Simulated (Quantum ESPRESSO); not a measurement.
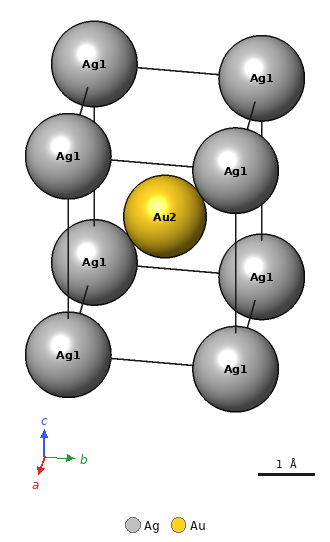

**Figure 1.** The structure as given in the input (spheres-only view of the cell of the calculation, seen at an oblique angle; atoms are numbered from 1 in the order of the input). An atom can appear more than once, as a periodic image.

# Relaxation of cell and atoms, with input and output: AgAu

The run: relaxation of cell and atoms of AgAu (2 atoms in the cell). Method and program: Kohn-Sham DFT of a periodic cell, PBEsol with D3(BJ), GBRV 1.5 PBEsol (Quantum ESPRESSO 7.5).

The structure was made by swapping elements on the sites of another compound; it need not be a known phase.

## Input
```python
import numpy as np
from ase.calculators.espresso import Espresso, EspressoProfile
from ase.io import read

atoms = read('AgAu.xyz')
atoms.set_initial_magnetic_moments([0.5, 0.0])

input_data = {
    'control': {'calculation': 'scf', 'prefix': 'pwscf', 'outdir': './tmp', 'tprnfor': True, 'tstress': True, 'disk_io': 'low', 'nstep': 30},
    'system': {'ecutwfc': 45.0, 'ecutrho': 360.0, 'nbnd': 25, 'occupations': 'smearing', 'smearing': 'fd', 'degauss': 0.00367493, 'nspin': 2, 'tot_magnetization': 60.0, 'vdw_corr': 'grimme-d3', 'dftd3_version': 4},
    'electrons': {'conv_thr': 4e-10, 'electron_maxstep': 100, 'mixing_beta': 0.3},
}
pseudopotentials = {'Au': 'au_pbesol_v1.uspp.F.UPF', 'Ag': 'ag_pbesol_v1.4.uspp.F.UPF'}
profile = EspressoProfile(command='pw.x', pseudo_dir='pseudo')
dft = Espresso(profile=profile, input_data=input_data, pseudopotentials=pseudopotentials, kpts=(6, 6, 4), koffset=(0, 0, 0))
atoms.calc = dft

from ase.optimize import BFGS
from ase.filters import FrechetCellFilter
done = BFGS(FrechetCellFilter(atoms), trajectory='opt.traj').run(fmax=0.02, steps=30)
print('converged', done)
print('cell (A)', np.round(atoms.cell.cellpar(), 5))
print(f'energy {atoms.get_potential_energy():.8f} eV')
print('forces (eV/A)')
print(np.round(atoms.get_forces(), 6))
print('stress (eV/A^3, Voigt)')
print(np.round(atoms.get_stress(), 8))
```

## File AgAu.xyz
```
2
Lattice="3.0573803200 0.0000000000 0.0000000000 0.0000000000 3.0573803200 0.0000000000 0.0000000000 0.0000000000 4.2952929800" Properties=species:S:1:pos:R:3 pbc="T T T"
Ag     0.0000000000      0.0000000000      0.0000000000
Au     1.5286901600      1.5286901600      2.1476464900
```

Machine: 1 thread of AMD EPYC (Zen 4), 16 GiB of memory available, shared host.

Launched with:
```bash
OMP_NUM_THREADS=1 python run.py
```

## The program's output
```
subprocess.CalledProcessError: Command '['pw.x', '-in', 'espresso.pwi']' returned non-zero exit status 1.
```

## Outcome

- outcome: refused by the program
- space group (tolerance 0.01 Å): P4/mmm (123)

Some settings of this run were drawn to be unusual or wrong (spin set to collinear (from off); order set to fm (from nm); fixed_moment set to 60). The program refused the input: “setup (1): too few spin up bands”

The PBEsol+D3(BJ) cell relaxation behind this (2 atoms in its input) lasted 0.64 s of wall time on one thread of AMD EPYC 9R14 (Zen 4). The machine was shared with other jobs.
